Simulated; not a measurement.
# Work function of Rh(110) under Mg

LDA in the unnamed code; the work function is that of the covered face.

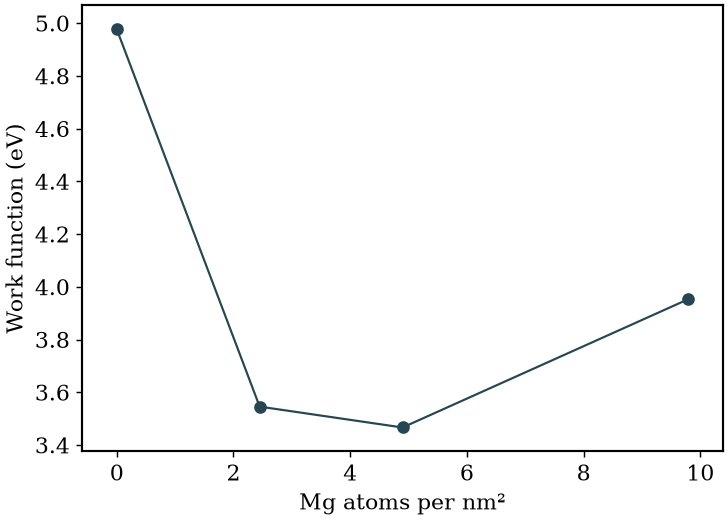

The clean face has 4.98 eV. With Mg the work function falls to 3.47 eV at 4.9 per nm², and then rises again to 3.95 eV. The change per atom is largest for the thinnest layers; as the atoms come closer their dipoles weaken each other. Mg was placed on top of metal atoms in every run. Whether layers this dense form on the real surface, or with other sites, isn't tested.

Values given without a source come from calculations.

Measured cost of this study's runs, whether or not they are used above (unnamed code, LDA, cutoff 420 eV), all on 4 threads of Arm Neoverse V1, shared host:

| run | formula | atoms | k-mesh | wall time |
| --- | --- | --- | --- | --- |
| relaxation of atoms | Rh | 5 | 8×11×1 | 49 s |
| relaxation of atoms and DOS | MgRh20 | 21 | 4×6×1 | 13 min |
| relaxation of atoms and DOS | MgRh10 | 22 | 4×6×1 | 11 min |
| relaxation of atoms | MgRh5 | 6 | 8×11×1 | 74 s |
